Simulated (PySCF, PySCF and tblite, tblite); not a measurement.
# C5H10OS: a path driven as ring inversion, and NMR exchange, part 2 of 2

PySCF and tblite. Atoms count from 0. The steps go on from the part before.

## (11) Shieldings, start: PBE0/pcSseg-1

The job: settings as JSON, then the geometry in Å.

```
{"job": {"kind": "nmr", "xc": "PBE0", "basis": "pcSseg-1", "pop": false}, "charge": 0, "multiplicity": 1}
O     -1.043505     1.490243    -1.612096
S     -0.998071     1.625431    -0.154881
C      0.779073     1.386315     0.321401
C      1.343235     0.165561    -0.375886
C      0.690270    -1.122395     0.118598
C     -0.804748    -1.135592    -0.188765
C     -1.535327    -0.015779     0.523283
H      0.806537     1.304857     1.406144
H      1.299297     2.292363     0.012724
H      1.159525     0.275857    -1.447921
H      2.424025     0.119217    -0.220858
H      1.164802    -1.975814    -0.369347
H      0.846588    -1.225473     1.196364
H     -1.236074    -2.097845     0.098175
H     -0.954441    -1.004544    -1.263780
H     -2.609790    -0.075414     0.353672
H     -1.338392     0.005042     1.593263
```

Log:

```text
coarse grid: 14344 points
cycle   1  E = -669.2074551125  dE =  1.134e+00  |g| = 8.882e-01  |ddm| = 3.779e+00
cycle   2  E = -668.5306785773  dE =  6.768e-01  |g| = 2.007e+00  |ddm| = 3.869e+00
cycle   3  E = -669.3520313309  dE = -8.214e-01  |g| = 2.323e-01  |ddm| = 3.294e+00
cycle   4  E = -669.3625176368  dE = -1.049e-02  |g| = 1.154e-01  |ddm| = 3.460e-01
cycle   5  E = -669.3657447824  dE = -3.227e-03  |g| = 1.500e-02  |ddm| = 1.302e-01
cycle   6  E = -669.3657979084  dE = -5.313e-05  |g| = 2.796e-03  |ddm| = 2.090e-02
cycle   7  E = -669.3657994159  dE = -1.508e-06  |g| = 1.184e-03  |ddm| = 4.136e-03
final grid: 132720 points
cycle   8  E = -669.4219183339  dE = -4.876e-05  |g| = 1.129e-02  |ddm| = 3.757e-02
cycle   9  E = -669.4218717695  dE =  4.656e-05  |g| = 1.835e-02  |ddm| = 2.987e-02
cycle  10  E = -669.4219466707  dE = -7.490e-05  |g| = 2.921e-03  |ddm| = 2.131e-02
cycle  11  E = -669.4219483293  dE = -1.659e-06  |g| = 3.782e-04  |ddm| = 3.041e-03
cycle  12  E = -669.4219483611  dE = -3.172e-08  |g| = 8.749e-05  |ddm| = 5.093e-04
cycle  13  E = -669.4219483626  dE = -1.519e-09  |g| = 3.104e-05  |ddm| = 1.089e-04
cycle  14  E = -669.4219483628  dE = -2.183e-10  |g| = 5.749e-06  |ddm| = 3.027e-05
converged SCF energy = -669.4219483628

GIAO shielding tensors (ppm)
atom      isotropic    diamagn.    paramagn.     s11        s22        s33       span
  0 O      305.335     399.459     -94.124     86.703    320.247    509.054    422.351
  1 S      230.090    1051.689    -821.599     52.067    143.258    494.946    442.879
  2 C      132.594     253.734    -121.141    111.369    129.096    157.316     45.948
  3 C      168.811     247.631     -78.820    153.790    162.630    190.011     36.220
  4 C      156.107     246.963     -90.856    151.335    154.739    162.248     10.913
  5 C      168.813     247.626     -78.813    153.790    162.637    190.011     36.221
  6 C      132.594     253.737    -121.142    111.361    129.110    157.312     45.951
  7 H       29.857      31.512      -1.655     26.841     28.207     34.522      7.680
  8 H       29.053      30.030      -0.977     24.861     27.269     35.029     10.168
  9 H       28.904      30.503      -1.599     25.393     28.126     33.194      7.801
 10 H       30.132      29.720       0.412     24.367     27.834     38.196     13.830
 11 H       29.951      30.006      -0.055     25.206     27.718     36.928     11.722
 12 H       30.534      31.049      -0.515     26.933     28.668     36.001      9.068
 13 H       30.133      29.720       0.413     24.368     27.833     38.197     13.829
 14 H       28.903      30.500      -1.598     25.389     28.126     33.193      7.804
 15 H       29.053      30.032      -0.978     24.861     27.270     35.030     10.169
 16 H       29.855      31.512      -1.656     26.840     28.206     34.521      7.681
```

Run time: 18 s. Hardware: 1 thread of Arm Neoverse V2, shared host; peak memory 0.82 GiB.

In short: HOMO -6.52 eV, LUMO 1.10 eV; dipole 3.64 D.

## (12) Shieldings, saddle of leg 1: PBE0/pcSseg-1

The job: settings as JSON, then the geometry in Å.

```
{"job": {"kind": "nmr", "xc": "PBE0", "basis": "pcSseg-1", "pop": false}, "charge": 0, "multiplicity": 1}
O     -1.671320     2.329031    -0.365640
S     -0.971639     1.511829     0.628570
C      0.786206     1.423467    -0.023061
C      1.477697     0.080209    -0.253919
C      0.713092    -1.121251     0.290937
C     -0.680216    -1.179981    -0.328475
C     -1.613972    -0.223226     0.380673
H      1.330021     2.011112     0.716998
H      0.728216     2.006087    -0.940650
H      1.614088    -0.069946    -1.327597
H      2.471379     0.107378     0.198328
H      1.271003    -2.026969     0.047749
H      0.630139    -1.059203     1.378374
H     -1.090377    -2.190082    -0.249156
H     -0.617900    -0.929583    -1.389657
H     -2.553037    -0.091648    -0.154430
H     -1.823379    -0.577223     1.390954
```

Log:

```text
coarse grid: 14344 points
cycle   1  E = -669.1829558041  dE =  1.097e+00  |g| = 9.005e-01  |ddm| = 3.765e+00
cycle   2  E = -668.3968754384  dE =  7.861e-01  |g| = 2.125e+00  |ddm| = 3.836e+00
cycle   3  E = -669.3278512821  dE = -9.310e-01  |g| = 2.586e-01  |ddm| = 3.301e+00
cycle   4  E = -669.3412640229  dE = -1.341e-02  |g| = 1.267e-01  |ddm| = 3.758e-01
cycle   5  E = -669.3451790264  dE = -3.915e-03  |g| = 1.616e-02  |ddm| = 1.313e-01
cycle   6  E = -669.3452401211  dE = -6.109e-05  |g| = 4.270e-03  |ddm| = 2.420e-02
cycle   7  E = -669.3452442292  dE = -4.108e-06  |g| = 1.376e-03  |ddm| = 6.371e-03
final grid: 132720 points
cycle   8  E = -669.4014959264  dE = -3.576e-05  |g| = 1.215e-02  |ddm| = 3.347e-02
cycle   9  E = -669.4014346734  dE =  6.125e-05  |g| = 2.059e-02  |ddm| = 3.111e-02
cycle  10  E = -669.4015286145  dE = -9.394e-05  |g| = 3.067e-03  |ddm| = 2.236e-02
cycle  11  E = -669.4015304523  dE = -1.838e-06  |g| = 2.812e-04  |ddm| = 2.752e-03
cycle  12  E = -669.4015304711  dE = -1.881e-08  |g| = 7.861e-05  |ddm| = 4.154e-04
cycle  13  E = -669.4015304723  dE = -1.196e-09  |g| = 3.125e-05  |ddm| = 9.504e-05
cycle  14  E = -669.4015304725  dE = -2.269e-10  |g| = 5.290e-06  |ddm| = 3.016e-05
converged SCF energy = -669.4015304725

GIAO shielding tensors (ppm)
atom      isotropic    diamagn.    paramagn.     s11        s22        s33       span
  0 O      261.513     395.386    -133.873     36.109    247.701    500.730    464.621
  1 S      194.729    1050.466    -855.737     49.942     72.088    462.158    412.217
  2 C      125.809     250.814    -125.005     68.945    134.268    174.214    105.269
  3 C      163.167     245.619     -82.452    156.363    162.329    170.810     14.447
  4 C      160.572     247.645     -87.072    150.379    164.146    167.192     16.814
  5 C      161.546     247.086     -85.541    149.296    163.496    171.846     22.551
  6 C      122.289     252.394    -130.105     75.993    132.134    158.740     82.747
  7 H       27.847      29.852      -2.006     23.932     28.265     31.344      7.411
  8 H       29.199      30.506      -1.307     25.715     28.500     33.383      7.669
  9 H       29.705      30.284      -0.579     25.179     28.258     35.678     10.499
 10 H       29.806      29.383       0.423     24.489     27.973     36.956     12.468
 11 H       30.039      30.064      -0.024     25.264     27.890     36.964     11.700
 12 H       31.128      31.007       0.121     27.846     28.949     36.590      8.744
 13 H       29.643      29.681      -0.038     24.547     27.438     36.945     12.398
 14 H       29.813      31.068      -1.255     26.870     27.787     34.784      7.914
 15 H       29.147      30.149      -1.002     25.980     27.544     33.917      7.937
 16 H       28.547      30.524      -1.977     25.245     28.301     32.094      6.849
```

It took 22 s on 1 thread of Arm Neoverse V2, shared host; peak memory 0.85 GiB.

Key values: HOMO -6.22 eV, LUMO 0.75 eV; dipole 4.28 D.

The fields below are evaluated on a grid from the run's orbitals.

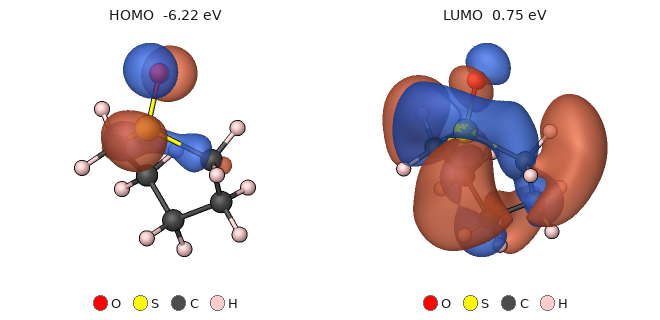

Frontier orbitals at PBE0/pcSseg-1; each surface holds 70 % of the orbital's density, blue and red mark the sign.

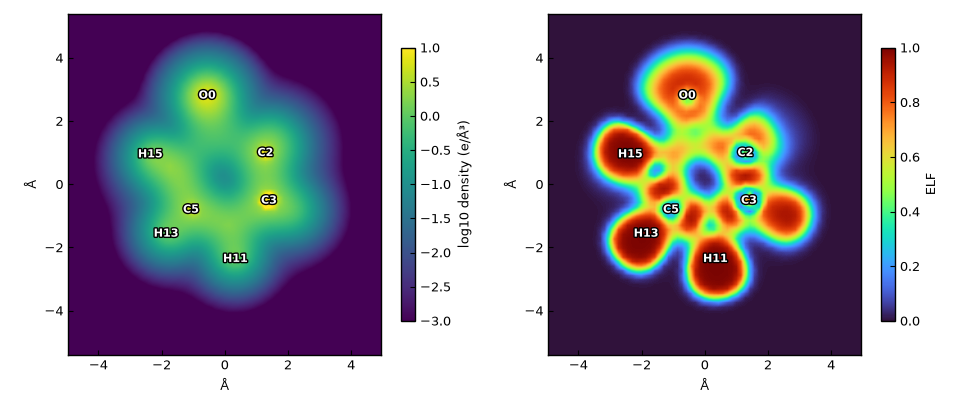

Density (left) and ELF (right) in a plane through or near 7 of the atoms.

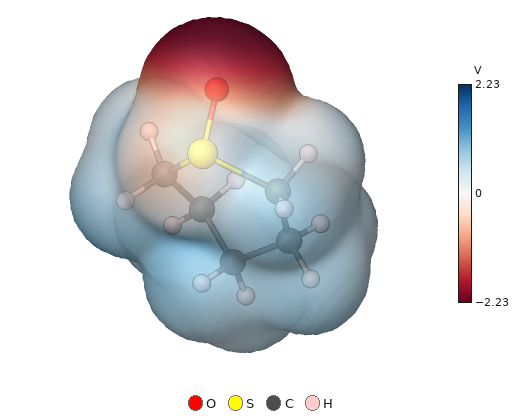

Electrostatic potential on the surface of density 0.002 e/bohr³; red is low, blue high. It runs from -2.23 V near O0 to 1.01 V near H12.

## (13) Shieldings, end: PBE0/pcSseg-1

The job: settings as JSON, then the geometry in Å.

```
{"job": {"kind": "nmr", "xc": "PBE0", "basis": "pcSseg-1", "pop": false}, "charge": 0, "multiplicity": 1}
O     -1.600253     2.565776     0.362877
S     -0.840436     1.418549     0.862856
C      0.723355     1.371724    -0.128462
C      1.457437     0.071488     0.134946
C      0.684084    -1.132697    -0.396788
C     -0.677398    -1.277264     0.278822
C     -1.560967    -0.070525     0.029518
H      1.308751     2.233965     0.189460
H      0.454930     1.495565    -1.176624
H      2.442296     0.106584    -0.337695
H      1.609319    -0.039254     1.211364
H      0.543998    -1.025713    -1.475165
H      1.267892    -2.039363    -0.227286
H     -0.538694    -1.399801     1.355729
H     -1.174027    -2.175875    -0.096044
H     -1.663840     0.161677    -1.029522
H     -2.553616    -0.205762     0.458131
```

Log:

```text
coarse grid: 14344 points
cycle   1  E = -669.2051172451  dE =  1.125e+00  |g| = 8.862e-01  |ddm| = 3.788e+00
cycle   2  E = -668.5583877206  dE =  6.467e-01  |g| = 1.972e+00  |ddm| = 4.039e+00
cycle   3  E = -669.3459999276  dE = -7.876e-01  |g| = 2.517e-01  |ddm| = 3.417e+00
cycle   4  E = -669.3591415952  dE = -1.314e-02  |g| = 1.097e-01  |ddm| = 3.639e-01
cycle   5  E = -669.3620476798  dE = -2.906e-03  |g| = 1.483e-02  |ddm| = 1.254e-01
cycle   6  E = -669.3620995388  dE = -5.186e-05  |g| = 4.159e-03  |ddm| = 2.449e-02
cycle   7  E = -669.3621035707  dE = -4.032e-06  |g| = 1.211e-03  |ddm| = 6.591e-03
final grid: 132720 points
cycle   8  E = -669.4186395752  dE = -4.646e-05  |g| = 1.207e-02  |ddm| = 3.868e-02
cycle   9  E = -669.4185758092  dE =  6.377e-05  |g| = 2.094e-02  |ddm| = 3.461e-02
cycle  10  E = -669.4186714746  dE = -9.567e-05  |g| = 2.962e-03  |ddm| = 2.537e-02
cycle  11  E = -669.4186731639  dE = -1.689e-06  |g| = 3.477e-04  |ddm| = 2.850e-03
cycle  12  E = -669.4186731923  dE = -2.845e-08  |g| = 8.457e-05  |ddm| = 5.382e-04
cycle  13  E = -669.4186731938  dE = -1.479e-09  |g| = 3.167e-05  |ddm| = 1.221e-04
cycle  14  E = -669.4186731941  dE = -2.328e-10  |g| = 6.408e-06  |ddm| = 3.730e-05
converged SCF energy = -669.4186731941

GIAO shielding tensors (ppm)
atom      isotropic    diamagn.    paramagn.     s11        s22        s33       span
  0 O      264.922     394.135    -129.213     68.767    292.345    433.654    364.887
  1 S      176.489    1051.328    -874.840     -4.423     54.902    478.987    483.410
  2 C      123.921     252.637    -128.716     93.350    120.871    157.540     64.189
  3 C      160.428     248.304     -87.876    151.334    155.799    174.150     22.816
  4 C      156.457     247.174     -90.717    150.787    156.120    162.463     11.677
  5 C      160.376     248.276     -87.900    151.271    155.747    174.109     22.838
  6 C      123.871     252.635    -128.764     93.128    120.834    157.652     64.525
  7 H       28.519      30.166      -1.647     25.277     27.291     32.989      7.713
  8 H       29.285      31.463      -2.178     26.925     28.071     32.859      5.934
  9 H       29.748      29.354       0.395     24.215     27.756     37.275     13.060
 10 H       30.336      30.223       0.113     26.904     28.493     35.611      8.707
 11 H       30.514      30.981      -0.466     27.236     28.254     36.054      8.819
 12 H       30.063      29.787       0.276     25.390     27.905     36.894     11.504
 13 H       30.329      30.214       0.115     26.883     28.492     35.611      8.728
 14 H       29.747      29.335       0.411     24.220     27.752     37.268     13.047
 15 H       29.284      31.457      -2.173     26.926     28.065     32.860      5.934
 16 H       28.515      30.156      -1.641     25.274     27.294     32.978      7.703
```

It took 18 s on 1 thread of Arm Neoverse V2, shared host; peak memory 0.82 GiB.

Key values: HOMO -6.47 eV, LUMO 0.78 eV; dipole 4.33 D.

## (14) Single-point energy, minimum 1: PBE0/pcSseg-1

The job: settings as JSON, then the geometry in Å.

```
{"job": {"kind": "sp", "xc": "PBE0", "basis": "pcSseg-1", "pop": false}, "charge": 0, "multiplicity": 1}
O     -1.792416     2.006332    -0.806679
S     -0.978079     1.647671     0.356793
C      0.726678     1.340328    -0.328572
C      1.383246     0.136873     0.315975
C      0.737592    -1.172440    -0.151142
C     -0.775993    -1.032098    -0.339630
C     -1.383143    -0.131687     0.714697
H      1.287379     2.253076    -0.129707
H      0.611116     1.225091    -1.404856
H      2.448007     0.121943     0.071564
H      1.305333     0.234301     1.401192
H      1.183572    -1.485190    -1.097003
H      0.946828    -1.952180     0.583865
H     -1.241351    -2.020047    -0.308268
H     -1.002228    -0.600563    -1.317867
H     -2.471089    -0.174265     0.701778
H     -1.023962    -0.357760     1.716367
```

Log:

```text
coarse grid: 14344 points
cycle   1  E = -669.1964281851  dE =  1.120e+00  |g| = 8.925e-01  |ddm| = 3.797e+00
cycle   2  E = -668.4881552783  dE =  7.083e-01  |g| = 2.040e+00  |ddm| = 3.739e+00
cycle   3  E = -669.3400952724  dE = -8.519e-01  |g| = 2.482e-01  |ddm| = 3.185e+00
cycle   4  E = -669.3523391402  dE = -1.224e-02  |g| = 1.198e-01  |ddm| = 3.574e-01
cycle   5  E = -669.3558112418  dE = -3.472e-03  |g| = 1.549e-02  |ddm| = 1.271e-01
cycle   6  E = -669.3558684418  dE = -5.720e-05  |g| = 3.511e-03  |ddm| = 2.301e-02
cycle   7  E = -669.3558711347  dE = -2.693e-06  |g| = 1.196e-03  |ddm| = 5.334e-03
final grid: 132720 points
cycle   8  E = -669.4124358344  dE = -4.847e-05  |g| = 1.227e-02  |ddm| = 3.869e-02
cycle   9  E = -669.4123723248  dE =  6.351e-05  |g| = 2.099e-02  |ddm| = 3.228e-02
cycle  10  E = -669.4124692619  dE = -9.694e-05  |g| = 3.019e-03  |ddm| = 2.314e-02
cycle  11  E = -669.4124710315  dE = -1.770e-06  |g| = 3.747e-04  |ddm| = 2.810e-03
cycle  12  E = -669.4124710631  dE = -3.167e-08  |g| = 8.648e-05  |ddm| = 4.919e-04
cycle  13  E = -669.4124710646  dE = -1.457e-09  |g| = 3.289e-05  |ddm| = 1.117e-04
cycle  14  E = -669.4124710648  dE = -2.531e-10  |g| = 6.015e-06  |ddm| = 3.554e-05
converged SCF energy = -669.4124710648
```

Run time: 9.2 s. Hardware: 1 thread of Arm Neoverse V2, shared host; peak memory 0.62 GiB.

In short: HOMO -6.40 eV, LUMO 0.82 eV; dipole 4.08 D.

Single-point energy, saddle of leg 2: PBE0/pcSseg-1:

The job: settings as JSON, then the geometry in Å.

```
{"job": {"kind": "sp", "xc": "PBE0", "basis": "pcSseg-1", "pop": false}, "charge": 0, "multiplicity": 1}
O     -1.293944     1.911592    -1.318231
S     -0.967621     1.642249     0.085033
C      0.891102     1.430043     0.086582
C      1.445020     0.018575     0.160750
C      0.548297    -0.977332    -0.568316
C     -0.680488    -1.274837     0.284068
C     -1.623616    -0.083479     0.394244
H      1.247182     2.040218     0.915962
H      1.170916     1.909044    -0.851400
H      2.444696     0.017916    -0.280780
H      1.547487    -0.292951     1.203363
H      0.246036    -0.569393    -1.534469
H      1.095323    -1.904670    -0.745720
H     -0.345559    -1.577602     1.279587
H     -1.231310    -2.115519    -0.143930
H     -2.416989    -0.143508    -0.350160
H     -2.076530    -0.030346     1.383418
```

Log:

```text
coarse grid: 14344 points
cycle   1  E = -669.1831230942  dE =  1.099e+00  |g| = 9.048e-01  |ddm| = 3.770e+00
cycle   2  E = -668.3765814680  dE =  8.065e-01  |g| = 2.148e+00  |ddm| = 3.725e+00
cycle   3  E = -669.3302290657  dE = -9.536e-01  |g| = 2.524e-01  |ddm| = 3.214e+00
cycle   4  E = -669.3427261742  dE = -1.250e-02  |g| = 1.292e-01  |ddm| = 3.672e-01
cycle   5  E = -669.3467988430  dE = -4.073e-03  |g| = 1.673e-02  |ddm| = 1.363e-01
cycle   6  E = -669.3468657862  dE = -6.694e-05  |g| = 3.445e-03  |ddm| = 2.398e-02
cycle   7  E = -669.3468683071  dE = -2.521e-06  |g| = 1.269e-03  |ddm| = 5.257e-03
final grid: 132720 points
cycle   8  E = -669.4029479473  dE = -3.095e-05  |g| = 1.193e-02  |ddm| = 3.035e-02
cycle   9  E = -669.4028904153  dE =  5.753e-05  |g| = 2.006e-02  |ddm| = 2.981e-02
cycle  10  E = -669.4029798018  dE = -8.939e-05  |g| = 2.984e-03  |ddm| = 2.093e-02
cycle  11  E = -669.4029815438  dE = -1.742e-06  |g| = 2.639e-04  |ddm| = 2.592e-03
cycle  12  E = -669.4029815599  dE = -1.611e-08  |g| = 7.803e-05  |ddm| = 3.921e-04
cycle  13  E = -669.4029815611  dE = -1.173e-09  |g| = 2.962e-05  |ddm| = 9.745e-05
cycle  14  E = -669.4029815613  dE = -1.996e-10  |g| = 5.083e-06  |ddm| = 2.797e-05
converged SCF energy = -669.4029815613
```

Run time: 9.3 s. Hardware: 1 thread of Arm Neoverse V2, shared host; peak memory 0.63 GiB.

Key values: HOMO -6.22 eV, LUMO 0.85 eV; dipole 4.05 D.

## (15) Barriers, rates and exchange

The job: settings as JSON, then the geometry in Å.

```
{"job": {"smiles": "O=S1CCCCC1", "charge": 0, "mult": 1, "motion": "ring", "what": "6-membered ring", "atoms": [1, 2, 3, 4, 5, 6], "ring": [1, 2, 3, 4, 5, 6], "study": "path", "level": {"kind": "nmr", "xc": "PBE0", "basis": "pcSseg-1"}, "fields": [80, 200, 360], "first": 2, "seed": 879, "kind": "path"}, "charge": 0, "multiplicity": 1}
O     -1.043505     1.490243    -1.612096
S     -0.998071     1.625431    -0.154881
C      0.779073     1.386315     0.321401
C      1.343235     0.165561    -0.375886
C      0.690270    -1.122395     0.118598
C     -0.804748    -1.135592    -0.188765
C     -1.535327    -0.015779     0.523283
H      0.806537     1.304857     1.406144
H      1.299297     2.292363     0.012724
H      1.159525     0.275857    -1.447921
H      2.424025     0.119217    -0.220858
H      1.164802    -1.975814    -0.369347
H      0.846588    -1.225473     1.196364
H     -1.236074    -2.097845     0.098175
H     -0.954441    -1.004544    -1.263780
H     -2.609790    -0.075414     0.353672
H     -1.338392     0.005042     1.593263
```

Log:

```text
stationary points (kcal/mol above the start)
  n  kind          group   xTB      DFT    lowest mode
  0  minimum      Cs       0.00     0.00     136.3
  1  saddle       C1       9.16    13.21    -136.9
  2  intermediate C1       3.94     6.07      70.7
  3  saddle       C1       8.94    12.22    -103.3
  4  minimum      Cs       0.68     2.31     126.8

GFN2-xTB energies: T/K, barrier G, reaction G (kcal/mol), k forward, k back (1/s)
 150.00     8.89     0.56      0.511       3.32
 200.00     8.92     0.54   1.03e+03   3.98e+03
 250.00     8.96     0.51   9.96e+04   2.78e+05
 298.15     9.03     0.49    1.9e+06   4.31e+06
 350.00     9.12     0.46   1.82e+07   3.52e+07
 400.00     9.23     0.43   9.24e+07   1.58e+08
 500.00     9.48     0.37   8.85e+08   1.29e+09

PBE0/pcSseg-1 + D3(BJ) energies: T/K, barrier G, reaction G (kcal/mol), k forward, k back (1/s)
 150.00    12.94     2.19   8.46e-07     0.0013
 200.00    12.97     2.17     0.0526       12.2
 250.00    13.02     2.14       39.1   2.91e+03
 298.15    13.08     2.11   2.76e+03    9.8e+04
 350.00    13.18     2.09   7.21e+04   1.45e+06
 400.00    13.28     2.06   7.46e+05   9.94e+06
 500.00    13.53     2.00   1.93e+07   1.44e+08
```

Barriers by level (kcal/mol; entropies in cal/(mol K)). Zero-point and thermal terms come from xTB in every row. ΔG‡ leaves symmetry out; the rate counts equivalent paths (a factor of 2) and all 2 saddles; effective ΔG‡, where given, is the barrier that would give that rate by Eyring's equation alone:

```tsv
level	ΔE‡	with zero-point	ΔH‡	ΔS‡	ΔG‡ (298 K)	ΔE of reaction	k at 298 K (1/s)	effective ΔG‡
GFN2-xTB	9.16	8.94	8.72	-1.0	9.03	0.68	1.9e+06	8.89
PBE0/pcSseg-1 + D3(BJ)	13.21	13.00	12.78	-1.0	13.08	2.31	2.8e+03	12.76
```

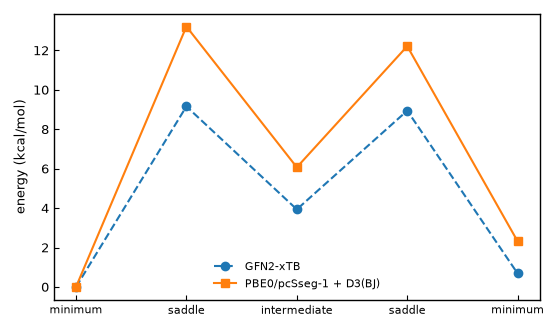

The xTB stationary points, at both levels.

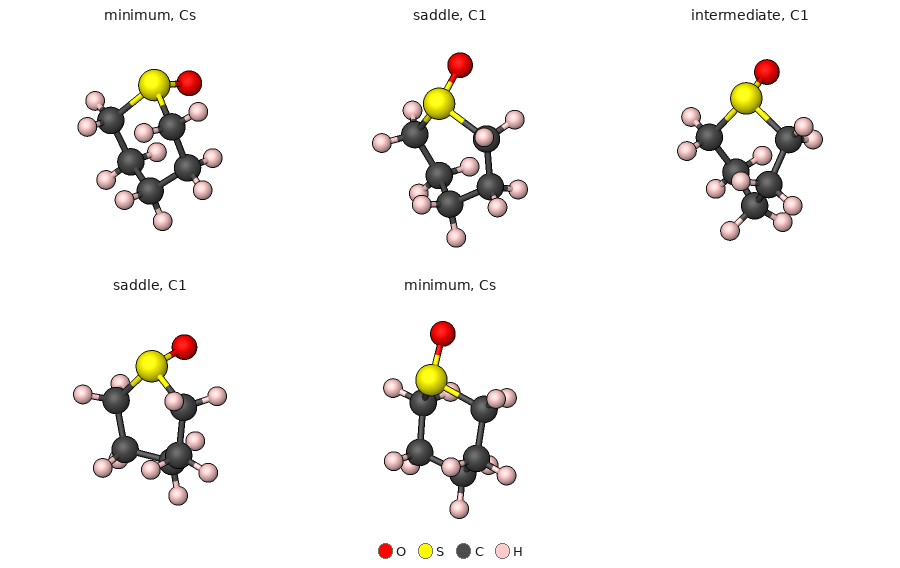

The stationary points in order.

Sites that the driver pairs across this motion, and where their lines would merge (no couplings; faster rotations or exchange between molecules can average them sooner):

```tsv
nucleus	sites: shielding (ppm)	proton frequency (MHz)	spread (Hz)	coalescence (K)	lines at 298 K
¹⁷O	O0: 305.3; O0 (end): 264.9	360	1973	not given	–
¹³C	C2, C6: 132.6; C2, C6 (end): 123.9	360	788	not given	–
¹³C	C3, C5: 168.8; C3, C5 (end): 160.4	360	761	not given	–
¹H	H7, H16: 29.86; H7, H16 (end): 28.52	360	482	not given	–
¹H	H9, H14: 28.90; H9, H14 (end): 29.75	360	304	not given	–
¹H	H11: 29.95; H11 (end): 30.52	360	203	not given	–
¹H	H12: 30.53; H12 (end): 30.06	360	170	not given	–
¹H	H8, H15: 29.05; H8, H15 (end): 29.28	360	83	not given	–
```

A dash: the driver gave no coalescence for this row (it judged the minor form too scarce).

Rows that set an atom against itself at the end compare its shielding in the two forms.

Lines of quadrupolar nuclei are broad, so their coalescence could hardly be seen.

## (16) What came out

This closing draws on all 2 parts.

| quantity | value |
| --- | --- |
| barrier (PBE0/pcSseg-1 + D3(BJ)) | ΔE‡ 13.2, ΔG‡(298 K) 13.1 kcal/mol |
| barrier (GFN2-xTB) | ΔE‡ 9.2 kcal/mol |
| rate at 298 K | 2.8e+03 s⁻¹ |
| end of the path | 2.3 kcal/mol from the start |

What this shows: DFT puts the top 13.2 kcal/mol above the start (xTB: 9.2); the rate from the DFT barrier is 2.8e+03 s⁻¹ at 298 K. An error of 1.4 kcal/mol changes that rate tenfold. It was not proven that each saddle links the two ends.
